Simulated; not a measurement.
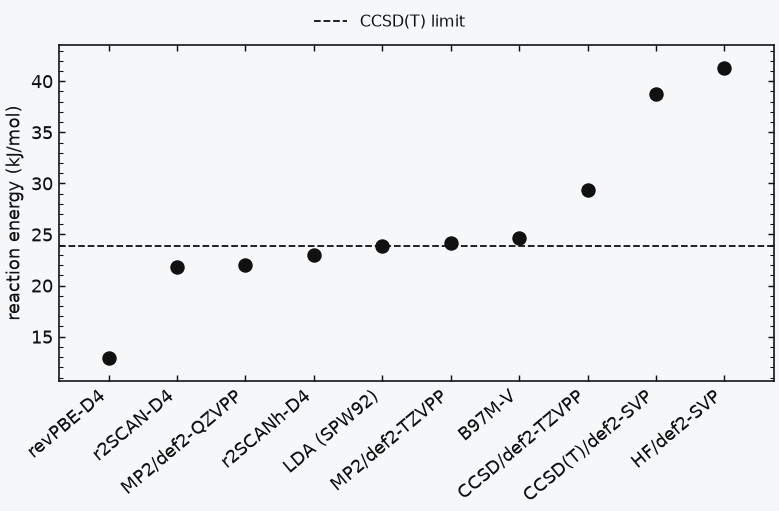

Electronic reaction energy of C₃H₅F₃ (FCC(F)CF) + SiH₄S ([SiH3]S) → CH₅FSSi (FCS[SiH3]) + C₂H₄F₂ (FCCF) (SMILES in brackets) at several levels (functionals in def2-TZVPP unless a basis is named), isolated molecules at PBE0-D4 triple-zeta geometries, minima by their frequencies, no zero-point or thermal terms. The line is frozen-core CCSD(T) at the basis limit (MP2 extrapolated from triple and quadruple zeta, plus CCSD(T) less MP2 in a smaller set). The distance of MP2/def2-QZVPP, MP2/def2-TZVPP, CCSD/def2-TZVPP, CCSD(T)/def2-SVP and HF/def2-SVP to the limit includes basis error.

Which level comes closest to the line (CCSD(T) limit), and which misses most?

Closest LDA (SPW92) (23.9 kJ/mol), against 23.9 kJ/mol; farthest HF/def2-SVP (41.3 kJ/mol).

Give the values.

```tsv
level	kJ/mol	less CCSD(T) limit
revPBE-D4	12.9	−11.0
r2SCAN-D4	21.8	−2.0
MP2/def2-QZVPP	22.0	−1.9
r2SCANh-D4	23.0	−0.9
LDA (SPW92)	23.9	0.0
MP2/def2-TZVPP	24.2	0.3
B97M-V	24.6	0.7
CCSD/def2-TZVPP	29.4	5.5
CCSD(T)/def2-SVP	38.7	14.8
HF/def2-SVP	41.3	17.4
CCSD(T) limit	23.9	0.0
```

Known limits of this run: one conformer of each flexible molecule.
